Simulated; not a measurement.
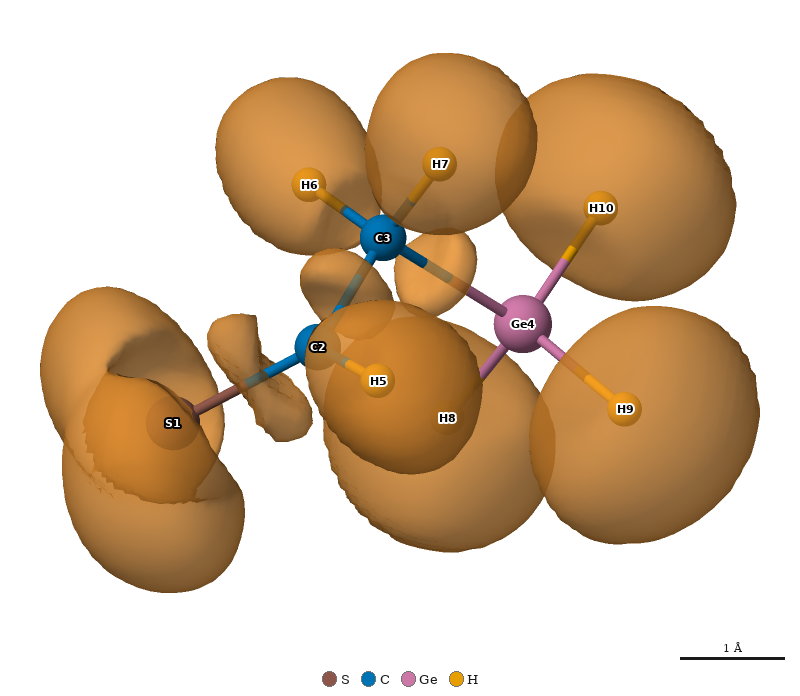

*C2H6GeS. Isosurface of the ELF at 0.8 (orange), seen at an oblique angle. Core shells and regions of very low density are left out.*

Geometry: PBE0-D4/def2-TZVP.

Theory: RKS PBE0-D4/def2-TZVPP.

```yaml
atoms:
  - { symbol: S, position_ang: [-1.6328, 0.1439, -2.1753] }
  - { symbol: C, position_ang: [-0.7645, 0.8145, -0.9892] }
  - { symbol: C, position_ang: [0.5449, 0.3616, -0.5100] }
  - { symbol: Ge, position_ang: [0.2692, -0.7859, 1.0913] }
  - { symbol: H, position_ang: [-1.1819, 1.6663, -0.4440] }
  - { symbol: H, position_ang: [1.0642, -0.2475, -1.2503] }
  - { symbol: H, position_ang: [1.1717, 1.1949, -0.1808] }
  - { symbol: H, position_ang: [-0.4856, -2.0470, 0.6562] }
  - { symbol: H, position_ang: [-0.5489, -0.0087, 2.1337] }
  - { symbol: H, position_ang: [1.6469, -1.1434, 1.6713] }
```

Question: Where are the electrons localised?

Answer: The ELF exceeds this value in one region between bonded C–C atoms (shared pairs), one region between bonded C–S atoms (shared pairs), six regions around hydrogen nuclei, one lobe of the valence shell of C pointing towards Ge (polar bonds) and one ring or bowl of non-bonding electrons around S. Profiles from the grid: C–C (1.47 Å): the ELF peaks at about 0.95 between the atoms, as expected for a covalent bond. C–S (1.62 Å): the ELF peaks at about 0.90 between the atoms; a covalent bond.

Cost: a run of the PBE0-D4/def2-TZVPP single point behind this (10 atoms in its input) took 5.5 s of wall time on 4 threads of Arm Neoverse N1. The command was `dft run in.yaml --threads 4 --pin off --events-out ev --progress --plain --max-ram 10444MiB`. The host was shared, and the program was a development build.
